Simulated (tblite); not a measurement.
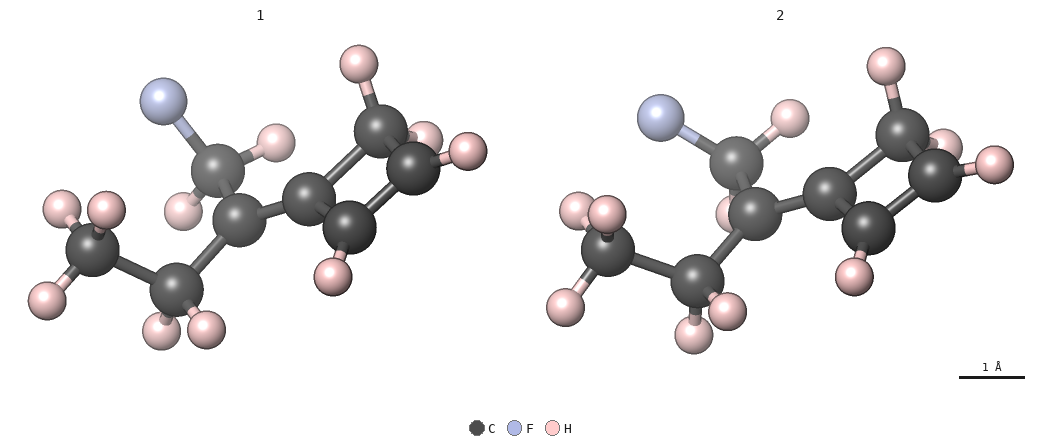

Two geometries of C$_{8}$H$_{11}$F, drawn at one scale. One is the start of a relaxation, the other its converged end. Style: ball-and-stick. Shown from a free direction.

Theory: tblite 0.8.0, GFN2-xTB geometry optimisation, gas phase. 

### Which geometry has the lower energy?

Structure 1 is the relaxed one. An H atom moves most after the best rigid fit: 0.49 Å. Largest moves by element: H 0.49 Å, F 0.46 Å, C 0.20 Å. Some distances before and after: C–C 1.450 → 1.527 Å, C–H 1.138 → 1.093 Å, C–H 1.113 → 1.074 Å, C–C 1.472 → 1.511 Å. Bond angles that change, for instance: C–C–H 104.3° → 111.6°, H–C–H 116.5° → 109.5°, C–C–C 123.8° → 117.0°. Groups turn about C–C by about 25°. After 90 geometry steps the energy has fallen by 57.0 kJ/mol. The run took 0.65 s on 1 thread of Arm Neoverse V1, with other jobs on the host.
